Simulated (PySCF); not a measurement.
Geometry relaxation, with input and output: C$_{3}$H$_{10}$SSi

The run: geometry relaxation of C$_{3}$H$_{10}$SSi, SMILES CSCC[SiH3]. Method and program: PBE0-D3(BJ)/def2-SVP geometry optimisation, gas phase (PySCF 2.14.0).

It belongs to a series of runs on one base structure; here: H on C replaced by CH2SiH3.

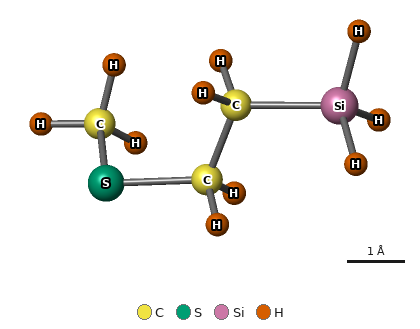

Fig. 1: The structure as given in the input (ball-and-stick view, seen at a tilt). Bond lengths as drawn: C–C 1.54 Å, C–H 1.07 to 1.11 Å, C–S 1.79 to 1.82 Å, C–Si 1.87 Å and H–Si 1.46 to 1.47 Å.

**Results in brief**

| quantity | value |
| --- | --- |
| outcome | converged |
| total energy | −807.309642 hartree |
| dipole moment | 1.28 D |
| point group | C1 |
| hardware | 1 CPU thread, shared host |
| wall time | 37 s |
| peak memory | 0.5 GiB |

**The input**
```
{"job": {"xc": "PBE0", "basis": "def2-SVP", "d3": "d3bj", "grid": 1, "shake": 0.01, "kind": "geom"}, "charge": 0, "multiplicity": 1}
C     -2.599760     0.034260    -0.047260
S     -1.677090    -0.960360     1.113100
C     -0.045600    -0.915100     0.307690
C      0.700860     0.431030     0.429450
Si     2.406490     0.403400    -0.347730
H     -2.260320     1.088110    -0.041030
H     -3.641890     0.031670     0.283760
H     -2.525880    -0.358860    -1.053900
H      0.537930    -1.684900     0.848310
H     -0.167540    -1.210500    -0.714310
H      0.054840     1.193340    -0.046370
H      0.733940     0.705180     1.494180
H      2.269240     0.075180    -1.766070
H      2.973810     1.746980    -0.185180
H      3.225640    -0.596810     0.351210
```

The first line tells a small driver script what to run in PySCF; the rest is the geometry in Å.

Launch command:
```bash
OMP_NUM_THREADS=1 python <driver script> task.json out
```

**What the program printed**
```
step   0  E = -807.30552860  max force = 0.031505
step   1  E = -807.30947890  max force = 0.008207
step   2  E = -807.30963075  max force = 0.001168
step   3  E = -807.30964174  max force = 0.000347
optimisation converged
```

**Trajectory as extended XYZ (Å, eV, eV/Å), 4 frames, from step=0 to step=3**
```
15
Properties=species:S:1:pos:R:3:forces:R:3 step=0 energy=-21967.90238
C    -2.5998    0.0343   -0.0473    0.0458   0.7925   0.4278
S    -1.6771   -0.9604    1.1131    0.2891  -0.2449   0.1153
C    -0.0456   -0.9151    0.3077    0.5572   0.5533   1.6201
C     0.7009    0.4310    0.4294   -1.1609  -0.4765  -0.1155
Si    2.4065    0.4034   -0.3477   -0.5718   0.2621   0.4591
H    -2.2603    1.0881   -0.0410   -0.0601  -0.1709  -0.0541
H    -3.6419    0.0317    0.2838   -0.2120  -0.0696  -0.0358
H    -2.5259   -0.3589   -1.0539   -0.0656  -0.2526  -0.5689
H     0.5379   -1.6849    0.8483   -0.1537  -0.0745  -0.2663
H    -0.1675   -1.2105   -0.7143   -0.0448  -0.4166  -1.0606
H     0.0548    1.1933   -0.0464    0.3327   0.1369  -0.0523
H     0.7339    0.7052    1.4942    0.1943   0.0446   0.0702
H     2.2692    0.0752   -1.7661    0.0853  -0.1776  -0.6256
H     2.9738    1.7470   -0.1852    0.3994   0.4189  -0.0371
H     3.2256   -0.5968    0.3512    0.3651  -0.3251   0.1236
15
Properties=species:S:1:pos:R:3:forces:R:3 step=1 energy=-21968.00987
C    -2.7144   -0.1216   -0.0324    0.0540  -0.1674  -0.1279
S    -1.7826   -1.1841    1.0908   -0.0174   0.0403   0.0589
C    -0.1258   -1.0800    0.3534   -0.1191  -0.0972  -0.4220
C     0.5523    0.2764    0.4655    0.0425   0.0293   0.1200
Si    2.2922    0.3219   -0.2723   -0.0048  -0.1030  -0.0573
H    -2.3668    0.9193   -0.0069    0.0204   0.0878   0.0174
H    -3.7611   -0.1455    0.2992   -0.0154  -0.0048   0.0209
H    -2.6668   -0.5011   -1.0684   -0.0160   0.0477   0.0904
H     0.4515   -1.8596    0.8735    0.0248  -0.0134   0.0328
H    -0.2067   -1.4048   -0.7081    0.0695   0.0824   0.2723
H    -0.0435    1.0495   -0.0450   -0.0328   0.0484  -0.0399
H     0.5989    0.5780    1.5259    0.0235   0.0127  -0.0100
H     2.2266   -0.0128   -1.7304    0.0150   0.0085   0.0039
H     2.9225    1.6683   -0.1237   -0.0419   0.0283   0.0279
H     3.1691   -0.6908    0.3944   -0.0024   0.0007   0.0125
15
Properties=species:S:1:pos:R:3:forces:R:3 step=2 energy=-21968.01400
C    -2.7161   -0.1252   -0.0300    0.0069  -0.0168  -0.0067
S    -1.7790   -1.1795    1.0940    0.0105   0.0124   0.0002
C    -0.1280   -1.0754    0.3437   -0.0284  -0.0375  -0.0601
C     0.5530    0.2803    0.4603   -0.0142   0.0240   0.0270
Si    2.2935    0.3133   -0.2733    0.0110  -0.0250  -0.0215
H    -2.3730    0.9200   -0.0051   -0.0076  -0.0004   0.0043
H    -3.7611   -0.1533    0.3089   -0.0054   0.0073  -0.0004
H    -2.6739   -0.5034   -1.0636   -0.0010   0.0052   0.0081
H     0.4519   -1.8530    0.8662    0.0090   0.0010   0.0078
H    -0.2034   -1.3989   -0.7102    0.0060   0.0170   0.0391
H    -0.0391    1.0577   -0.0528    0.0063  -0.0006  -0.0057
H     0.6023    0.5829    1.5201    0.0134  -0.0011  -0.0076
H     2.2405   -0.0168   -1.7325    0.0073   0.0024   0.0041
H     2.9131    1.6638   -0.1120   -0.0099   0.0094   0.0076
H     3.1646   -0.6994    0.4015   -0.0039   0.0027   0.0038
15
Properties=species:S:1:pos:R:3:forces:R:3 step=3 energy=-21968.01430
C    -2.7214   -0.1259   -0.0263    0.0044   0.0032   0.0056
S    -1.7773   -1.1770    1.0944    0.0047  -0.0011   0.0012
C    -0.1287   -1.0743    0.3390   -0.0033   0.0017   0.0178
C     0.5546    0.2811    0.4555   -0.0140   0.0000  -0.0072
Si    2.2975    0.3101   -0.2737    0.0048   0.0005  -0.0013
H    -2.3823    0.9207   -0.0014   -0.0016  -0.0004   0.0001
H    -3.7654   -0.1562    0.3159    0.0013  -0.0010   0.0003
H    -2.6818   -0.5027   -1.0600    0.0005  -0.0012  -0.0043
H     0.4526   -1.8509    0.8623   -0.0023   0.0011  -0.0011
H    -0.2043   -1.3977   -0.7131   -0.0048   0.0005  -0.0128
H    -0.0343    1.0595   -0.0595    0.0035  -0.0024  -0.0015
H     0.6055    0.5847    1.5146    0.0058  -0.0019   0.0004
H     2.2538   -0.0198   -1.7329    0.0027  -0.0002   0.0007
H     2.9120    1.6627   -0.1073   -0.0012   0.0004   0.0004
H     3.1648   -0.7011    0.4077   -0.0005   0.0008   0.0017
```

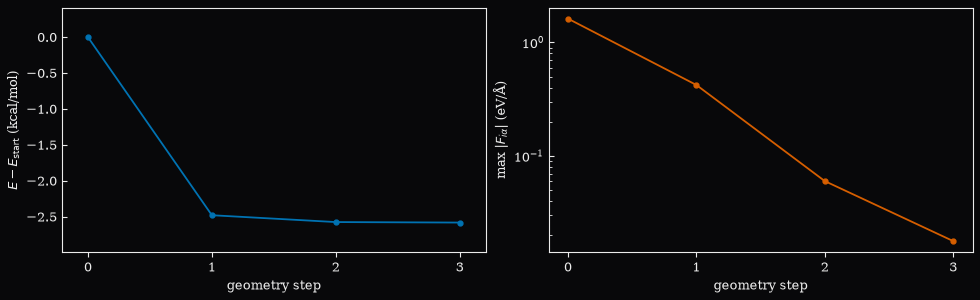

Fig. 2: Progress of the relaxation, step by step (steps are counted from 0).

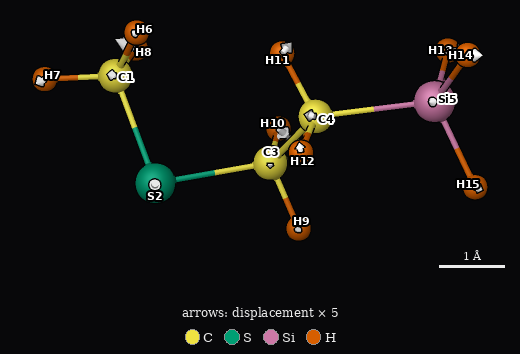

Fig. 3: The starting structure with the displacements as white arrows, magnified 5 times (ball-and-stick view, seen at a tilt). The two geometries are laid on each other by the best rigid fit. The largest move after the best rigid fit is that of H8, 0.077 Å. Largest moves by element: H 0.077 Å, S 0.045 Å, C 0.044 Å, Si 0.031 Å. Distances before and after: Si5–H13 1.462 → 1.497 Å, C3–H10 1.071 → 1.103 Å, Si5–H14 1.467 → 1.495 Å, Si5–H15 1.470 → 1.496 Å. Among the angles that change: C3–C4–H11 106.5° → 110.7°, Si5–C4–H11 111.3° → 107.5°, C4–Si5–H14 107.0° → 110.5°. The energy falls by 2.58 kcal/mol in 3 geometry steps. Largest force component: 1.6 eV/Å at the start, 0.018 eV/Å at the end. (Atoms are counted from 1 in the order of the input.)

Hardware used: one thread of Intel Xeon Platinum 8488C. The machine was shared with other jobs.
